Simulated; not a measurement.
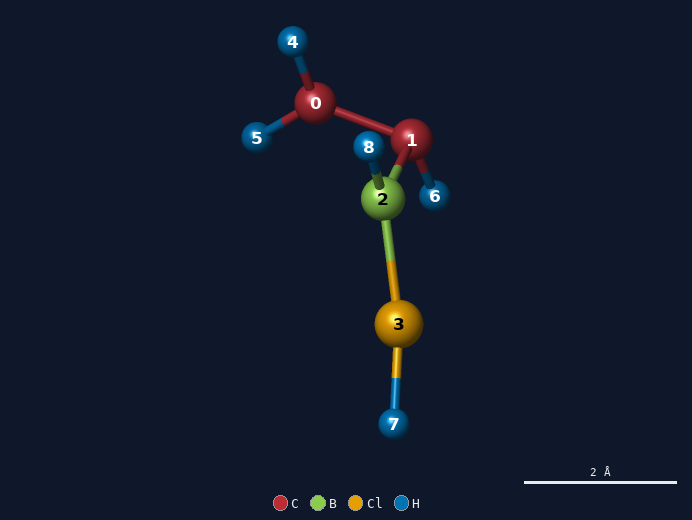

The picture shows the input geometry. Atoms are numbered from 0, in the order of the input.

Input:

```yaml
crystal:
  periodic: [false, false, false]
  atoms:
    - {symbol: C, position_ang: [0.017897, 1.139271, -0.183780]}
    - {symbol: C, position_ang: [-0.666788, 0.006330, -0.500603]}
    - {symbol: B, position_ang: [0.544251, -0.891289, 0.463359]}
    - {symbol: Cl, position_ang: [-0.145507, -1.767910, 1.713479]}
    - {symbol: H, position_ang: [0.974399, 1.376209, -0.643347]}
    - {symbol: H, position_ang: [-0.347229, 1.818287, 0.583373]}
    - {symbol: H, position_ang: [-1.662013, -0.169128, -0.108216]}
    - {symbol: H, position_ang: [-0.483199, -2.372973, 2.848716]}
    - {symbol: H, position_ang: [1.653401, -0.940803, 0.063662]}
basis:
  gaussian: {orbitals: def2-SVP}
total_charge: 1
hamiltonian: {xc: pbe, dispersion: d4}
relax: {f_tol: 0.03, max_steps: 250}
```

It was started with:

```sh
dft run in.yaml --threads 2 --pin off --events-out ev --progress --plain --max-ram 4352MiB
```

What the program printed (its end):

```
mean field -15330.26718786 eV, -563.3769279257 hartree, gradient 2.2e-5 eV, S^2 0.000000; 1 other end points of the search recorded, 0 dependent functions left out
the calculation of the forces begins
reference -15330.26722159 eV, -563.3769291652 hartree; 19, 19 occupied and 66, 66 virtual orbitals, 955 factors
Total energy: -15330.39899027 eV, -563.3817715749 hartree
Atom 0 at     0.037798     1.296636    -0.386366 Å, force     0.003486     0.017117    -0.011837 eV/Å
Atom 1 at    -0.586767     0.238253     0.216751 Å, force    -0.024813     0.004372    -0.001047 eV/Å
Atom 2 at     0.304472    -0.798521     0.823724 Å, force     0.010475    -0.004727     0.003534 eV/Å
Atom 3 at    -0.644352    -2.278461     1.639376 Å, force    -0.002177    -0.006861     0.006925 eV/Å
Atom 4 at     1.138056     1.380818    -0.419690 Å, force    -0.007014    -0.000588     0.001419 eV/Å
Atom 5 at    -0.531507     2.111481    -0.867487 Å, force     0.002944    -0.004355     0.005708 eV/Å
Atom 6 at    -1.689895     0.199892     0.223920 Å, force     0.014462    -0.001211    -0.003890 eV/Å
Atom 7 at     0.365468    -3.006255     2.073622 Å, force    -0.001256     0.003944    -0.002012 eV/Å
Atom 8 at     1.491938    -0.945848     0.932794 Å, force     0.003893    -0.007692     0.001200 eV/Å
Dipole moment:     0.270827    -0.250234     0.146147 e Å
```

The run behind this (9 atoms in its input) took 13 s (wall time) on 2 threads of AMD EPYC 7B13. The host was shared, so the time is rough. The program was a development build.
